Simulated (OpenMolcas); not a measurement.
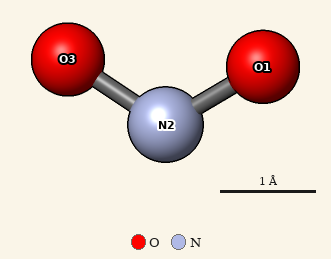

Figure 1. The input geometry (ball-and-stick view, seen at a tilt; atoms are numbered from 1 in the order of the input). Bond lengths as drawn: N–O 1.25 Å.

**Run report: NO$_{2}$ (charge −1), excited-state calculation**

The run: excited-state calculation of NO$_{2}$ (nitrite), charge −1, SMILES O=N[O-]. Method and program: CASSCF/def2-TZVP (OpenMolcas 26.06).

The geometry comes from this level: PBE0-D4/def2-TZVPD.

**The input**
```
&GATEWAY
Coord
3
angstrom
O        0.322840       0.992650       0.287620
N        0.325750      -0.245400       0.151990
O       -0.648590      -0.747260      -0.439610
Basis=def2-TZVP
Group=NoSym
RICD
&SEWARD
&RASSCF
FileOrb=$CurrDir/step1.ScfOrb
Spin=1
Nactel=2 0 0
Inactive=11
Ras2=2
CIRoot=3 3 1
OrbListing=Nothing
OrbAppear=Compact
```

Machine: 1 thread of Arm Neoverse V1, 24 GiB of memory available, shared host.

Launched with:
```bash
export MOLCAS_MEM=1860
pymolcas step2.input > step2.log
```

**Output**
```
--- Start Module: gateway ---

                                              &GATEWAY

                       available to each process: 1.9 GB of memory, 1 thread

++    Symmetry information:
      ---------------------

                    Character Table for C1

                             E
                    a        1  x, y, xy, Rz, z, xz, Ry, yz, Rx, I
--

++    Basis set information:
      ----------------------

      Basis set label: O.DEF2-TZVP.........

      Electronic valence basis set:
      ------------------
      Associated Effective Charge   8.000000 au
      Associated Actual Charge      8.000000 au
      Nuclear Model: Point charge

      Shell  nPrim  nBasis  Cartesian Spherical Contaminant
         s      11       5        X
         p       6       3        X
         d       2       2                 X
         f       1       1                 X

      Basis set label: N.DEF2-TZVP.........

      Electronic valence basis set:
      ------------------
      Associated Effective Charge   7.000000 au
      Associated Actual Charge      7.000000 au
      Nuclear Model: Point charge

      Shell  nPrim  nBasis  Cartesian Spherical Contaminant
         s      11       5        X
         p       6       3        X
         d       2       2                 X
         f       1       1                 X

      Basis set label: O.DEF2-TZVP.........

      Electronic valence basis set:
      ------------------
      Associated Effective Charge   8.000000 au
      Associated Actual Charge      8.000000 au
      Nuclear Model: Point charge

      Shell  nPrim  nBasis  Cartesian Spherical Contaminant
         s      11       5        X
         p       6       3        X
         d       2       2                 X
         f       1       1                 X
--

++    Molecular structure info:
      -------------------------

                    ************************************************
                    **** Cartesian Coordinates / bohr, angstrom ****
                    ************************************************

     Center  Label                x              y              z                     x              y              z
        1      O1               0.610079       1.875837       0.543523              0.322840       0.992650       0.287620
        2      N2               0.615578      -0.463739       0.287219              0.325750      -0.245400       0.151990
        3      O3              -1.225657      -1.412117      -0.830743             -0.648590      -0.747260      -0.439610

                    ***************************************
                    *    InterNuclear Distances / bohr    *
                    ***************************************

               1 O1            2 N2            3 O3
    1 O1       0.000000
    2 N2       2.353579        0.000000
    3 O3       4.008637        2.353595        0.000000

                    *******************************************
                    *    InterNuclear Distances / angstrom    *
                    *******************************************

               1 O1            2 N2            3 O3
    1 O1       0.000000
    2 N2       1.245460        0.000000
    3 O3       2.121279        1.245469        0.000000

                    **************************************
                    *    Valence Bond Angles / degree    *
                    **************************************
                          Atom centers                 Phi
                      1 O1       2 N2       3 O3       116.77
--

            Nuclear Potential Energy             63.55246369 au

--- Stop Module: gateway /rc=_RC_ALL_IS_WELL_ ---

--- Start Module: seward ---

                                              &SEWARD

                       available to each process: 1.9 GB of memory, 1 thread

               SEWARD will generate:
                  Multipole Moment integrals up to order  2
                  Kinetic Energy integrals
                  Nuclear Attraction integrals (point charge)
                  One-Electron Hamiltonian integrals
                  Velocity integrals
                  Orbital angular momentum around ( -0.0267   0.0201  -0.0124 )
                  Velocity quadrupole around ( -0.0267   0.0201  -0.0124 )
                  RI decomposed two-electron repulsion integrals stored Cholesky style
                   - acCD auxiliary basis
                   - CD Threshold:   1.00E-04

                   Integrals are discarded if absolute value <: 1.00E-14
                   Integral cutoff threshold is set to       <: 1.00E-16

            Nuclear Potential Energy             63.55246369 au

      Basis set specifications :
      Symmetry species         a
      Basis functions           93

--- Stop Module: seward /rc=_RC_ALL_IS_WELL_ ---
--- Module seward spent 1 second ---

--- Start Module: rasscf ---

                                              &RASSCF

                       available to each process: 1.9 GB of memory, 1 thread

      Header of the ONEINT file:
      --------------------------

      OrdInt status: non-squared

      Cartesian coordinates in angstrom:
      -----------------------------------------------------
      No.  Label        X            Y            Z
      -----------------------------------------------------
       1   O1         0.32284000   0.99265000   0.28762000
       2   N2         0.32575000  -0.24540000   0.15199000
       3   O3        -0.64859000  -0.74726000  -0.43961000
      -----------------------------------------------------
      Nuclear repulsion energy =   63.55246369

++    Wave function specifications:
      -----------------------------

      Number of closed shell electrons          22
      Number of electrons in active shells       2
      Max number of holes in RAS1 space          0
      Max nr of electrons in RAS3 space          0
      Number of inactive orbitals               11
      Number of active orbitals                  2
      Number of secondary orbitals              80
      Spin quantum number                      0.0
      State symmetry                             1
--

++    Orbital specifications:
      -----------------------

      Symmetry species                           1
                                                 a
      Frozen orbitals                            0
      Inactive orbitals                         11
      Active orbitals                            2
      RAS1 orbitals                              0
      RAS2 orbitals                              2
      RAS3 orbitals                              0
      Secondary orbitals                        80
      Deleted orbitals                           0
      Number of basis functions                 93
--

++    CI expansion specifications:
      ----------------------------

      Number of CSFs                             3
      Number of spin combinations                3
      Number of determinants                     4
      Number of root(s) required                 3
      Root chosen for geometry opt.              3
      CI roots used                              1     2     3
      weights                                0.333 0.333 0.333
      highest root included in the CI            3
      max. size of the explicit Hamiltonian      3
--

++    Optimization specifications:
      ----------------------------

      RASSCF algorithm: LK RI/DF
      Maximum number of macro iterations       200
      Maximum number of SX iterations          100
      Threshold for RASSCF energy            1.000E-08
      Threshold for max MO rotation          1.000E-01
      Threshold for max BLB element          1.000E-04
      Level shift parameter                  5.000E-01
      Make Quasi-Newton update
--

      The MO-coefficients are taken from the file:
      step1.ScfOrb
      Title: SCF orbitals

      Total molecular charge   -1.00

      ************************************************************************************************************************
      *                                            Wave function control section                                             *
      ************************************************************************************************************************

                                         RASSCF iterations: Energy and convergence statistics
                                         ----------------------------------------------------

          iter iter root      energy       change     param      element    value   shift minimum  type update hh:mm:ss
 Nr of preliminary CI iterations:   1
        1   1    5    0  -203.99525147    0.00E+00   7.06E-02   13  22 1  7.23E-02*  0.20   0.00    SX    NO    0:00:00
        2   1    5    0  -204.01433754   -1.91E-02*  2.45E-02    8  25 1  3.37E-02*  0.22   0.00    SX    NO    0:00:00
        3   1    5    0  -204.01851654   -4.18E-03* -2.22E-02    7  12 1  1.71E-02*  0.20   0.00    SX    NO    0:00:00
        4   1    5    0  -204.01969068   -1.17E-03*  9.21E-03    8  25 1  1.45E-02*  0.21   0.00    SX    NO    0:00:00
        5   1    5    0  -204.02008125   -3.91E-04* -8.74E-03    7  12 1  7.66E-03*  0.21   0.79    QN   YES    0:00:00
        6   1    5    0  -204.02028530   -2.04E-04* -4.94E-03    7  12 1  3.55E-03*  0.21   1.57    LS   YES    0:00:00
        7   1    4    0  -204.02031643   -3.11E-05*  3.72E-03    8  25 1  2.30E-03*  0.21   1.01    QN   YES    0:00:00
        8   1    4    0  -204.02033533   -1.89E-05*  1.59E-03    7  12 1  6.43E-04*  0.21   1.43    LS   YES    0:00:00
        9   1    4    0  -204.02033721   -1.88E-06* -6.91E-04   10  25 1  7.57E-04*  0.21   1.00    QN   YES    0:00:00
       10   1    4    0  -204.02033949   -2.29E-06* -5.56E-04   10  25 1  4.09E-04*  0.21   1.81    LS   YES    0:00:00
       11   1    4    0  -204.02034006   -5.69E-07*  1.17E-04   10  15 1  1.89E-04*  0.21   1.00    QN   YES    0:00:00
       12   1    3    0  -204.02034019   -1.31E-07*  5.94E-05   13  22 1  4.89E-05   0.21   0.97    QN   YES    0:00:00
       13   1    3    0  -204.02034021   -1.71E-08*  2.96E-05   10  23 1  1.70E-05   0.21   1.48    QN   YES    0:00:00
       14   1    3    0  -204.02034021   -2.21E-09   1.47E-06   11  21 1  3.62E-06   0.21   1.03    QN   YES    0:00:00
      Convergence after 14 iterations
       15   1    3    0  -204.02034021   -3.32E-11   1.47E-06   11  21 1  1.70E-06   0.21   1.03    QN   YES    0:00:00

      ************************************************************************************************************************
                                                      Wave function printout:
                       occupation of active orbitals, and spin coupling of open shells (u,d: Spin up or down)
      ************************************************************************************************************************

      Note: transformation to natural orbitals
      has been made, which may change the order of the CSFs.

      printout of CI-coefficients larger than  0.05 for root  1
      energy=    -204.160855
      conf/sym  11     Coeff  Weight
             1  20  -0.68387 0.46768
             2  ud   0.69184 0.47865
             3  02  -0.23167 0.05367

      printout of CI-coefficients larger than  0.05 for root  2
      energy=    -204.030404
      conf/sym  11     Coeff  Weight
             1  20  -0.64187 0.41199
             2  ud  -0.41954 0.17601
             3  02   0.64187 0.41199

      printout of CI-coefficients larger than  0.05 for root  3
      energy=    -203.869761
      conf/sym  11     Coeff  Weight
             1  20   0.34688 0.12032
             2  ud   0.58766 0.34534
             3  02   0.73098 0.53433

      Natural orbitals and occupation numbers for root  1
      sym 1:   1.986827   0.013173

      Natural orbitals and occupation numbers for root  2
      sym 1:   1.000000   1.000000

      Natural orbitals and occupation numbers for root  3
      sym 1:   0.013173   1.986827

      ************************************************************************************************************************
      *                                                    Final results                                                     *
      ************************************************************************************************************************

++    Final optimization conditions:
      ------------------------------

      Average CI energy                            -204.02034021
      RASSCF energy for state  3                   -203.86976120
      Super-CI energy                                -0.00000000
      RASSCF energy change                           -0.00000000
      Max change in MO coefficients              -5.888E-06
      Max non-diagonal density matrix element     1.468E-06
      Maximum BLB matrix element                  1.703E-06
      (orbital pair  11,  21 in symmetry   1)
      Norm of electronic gradient            1.797E-01
--

      Final state energy(ies):
      ------------------------

::    RASSCF root number  1 Total energy:   -204.16085503
::    RASSCF root number  2 Total energy:   -204.03040441
::    RASSCF root number  3 Total energy:   -203.86976120
      Von Neumann Entropy (Root   1) =  0.05720

      Mulliken population analysis for root number:  1
      -----------------------------------------------

++    Molecular charges:
      ------------------

      Mulliken charges per centre
      ---------------------------

                O1      N2      O3
      Total    8.6093  6.7813  8.6093

      N-E     -0.6093  0.2187 -0.6093

      Total electronic charge=   24.000000

      Total            charge=   -1.000000
--

      Expectation values of various properties for root number:  1
      -----------------------------------------------------------

++    Molecular properties:
      ---------------------

      Charge (e):
                      =   -1.0000
      Dipole Moment (debye):
      Origin of the operator (angstrom)=   -0.0141    0.0106   -0.0066
                   X=  3.6964E-01               Y= -2.7839E-01               Z=  1.7248E-01           Total=  4.9384E-01
      Center of Charge (angstrom)
                     X=   -0.09106436               Y=    0.06858327               Z=   -0.04249088
      Quadrupole Moment (debye*angstrom):
      Origin of the operator (angstrom)=   -0.0141    0.0106   -0.0066
                  XX= -2.0573E+01              XY= -1.8798E+00              XZ= -2.1759E+00              YY= -2.3773E+01
                  YZ= -1.7852E+00              ZZ= -1.8391E+01
      In traceless form (debye*angstrom)
                  XX=  5.0903E-01              XY= -2.8197E+00              XZ= -3.2639E+00              YY= -4.2911E+00
                  YZ= -2.6778E+00              ZZ=  3.7820E+00
--

      Von Neumann Entropy (Root   2) =  1.00000

      Mulliken population analysis for root number:  2
      -----------------------------------------------

++    Molecular charges:
      ------------------

      Mulliken charges per centre
      ---------------------------

                O1      N2      O3
      Total    8.5520  6.8959  8.5520

      N-E     -0.5520  0.1041 -0.5520

      Total electronic charge=   24.000000

      Total            charge=   -1.000000
--

      Expectation values of various properties for root number:  2
      -----------------------------------------------------------

++    Molecular properties:
      ---------------------

      Charge (e):
                      =   -1.0000
      Dipole Moment (debye):
      Origin of the operator (angstrom)=   -0.0141    0.0106   -0.0066
                   X=  3.9818E-01               Y= -2.9989E-01               Z=  1.8579E-01           Total=  5.3198E-01
      Center of Charge (angstrom)
                     X=   -0.09700680               Y=    0.07305958               Z=   -0.04526357
      Quadrupole Moment (debye*angstrom):
      Origin of the operator (angstrom)=   -0.0141    0.0106   -0.0066
                  XX= -1.9819E+01              XY= -2.5808E+00              XZ= -1.2066E+00              YY= -2.3082E+01
                  YZ= -1.9668E+00              ZZ= -1.9027E+01
      In traceless form (debye*angstrom)
                  XX=  1.2355E+00              XY= -3.8712E+00              XZ= -1.8098E+00              YY= -3.6585E+00
                  YZ= -2.9502E+00              ZZ=  2.4230E+00
--

      Von Neumann Entropy (Root   3) =  0.05720

      Mulliken population analysis for root number:  3
      -----------------------------------------------

++    Molecular charges:
      ------------------

      Mulliken charges per centre
      ---------------------------

                O1      N2      O3
      Total    8.4947  7.0105  8.4947

      N-E     -0.4947 -0.0105 -0.4947

      Total electronic charge=   24.000000

      Total            charge=   -1.000000
--

      Expectation values of various properties for root number:  3
      -----------------------------------------------------------

++    Molecular properties:
      ---------------------

      Charge (e):
                      =   -1.0000
      Dipole Moment (debye):
      Origin of the operator (angstrom)=   -0.0141    0.0106   -0.0066
                   X=  4.2673E-01               Y= -3.2139E-01               Z=  1.9911E-01           Total=  5.7012E-01
      Center of Charge (angstrom)
                     X=   -0.10294924               Y=    0.07753590               Z=   -0.04803625
      Quadrupole Moment (debye*angstrom):
      Origin of the operator (angstrom)=   -0.0141    0.0106   -0.0066
                  XX= -1.9065E+01              XY= -3.2818E+00              XZ= -2.3718E-01              YY= -2.2390E+01
                  YZ= -2.1483E+00              ZZ= -1.9663E+01
      In traceless form (debye*angstrom)
                  XX=  1.9620E+00              XY= -4.9227E+00              XZ= -3.5577E-01              YY= -3.0259E+00
                  YZ= -3.2225E+00              ZZ=  1.0639E+00
--

      Average orbitals are written to the RASORB file
      Natural orbitals for root   1 are written to the RASORB.1 file
      Natural orbitals for root   2 are written to the RASORB.2 file
      Natural orbitals for root   3 are written to the RASORB.3 file
      Spin density orbitals for root   1 are written to the SPDORB.1 file
      Spin density orbitals for root   2 are written to the SPDORB.2 file
      Spin density orbitals for root   3 are written to the SPDORB.3 file

--- Stop Module: rasscf /rc=_RC_ALL_IS_WELL_ ---
           step2.SpdOrb.1 step2.SpdOrb.2 step2.SpdOrb.3 xmldump
--- Module rasscf spent 4 seconds ---

.##################.
.# Happy landing! #.
.##################.

    Timing: Wall=5.70 User=5.20 System=0.46
```

**Results in brief**

```tsv
quantity	value
outcome	converged
total energy	−204.160855 hartree
CASSCF energy	−204.160855 hartree
basis functions	93
wall time	6 s
peak memory	0.086 GiB
```
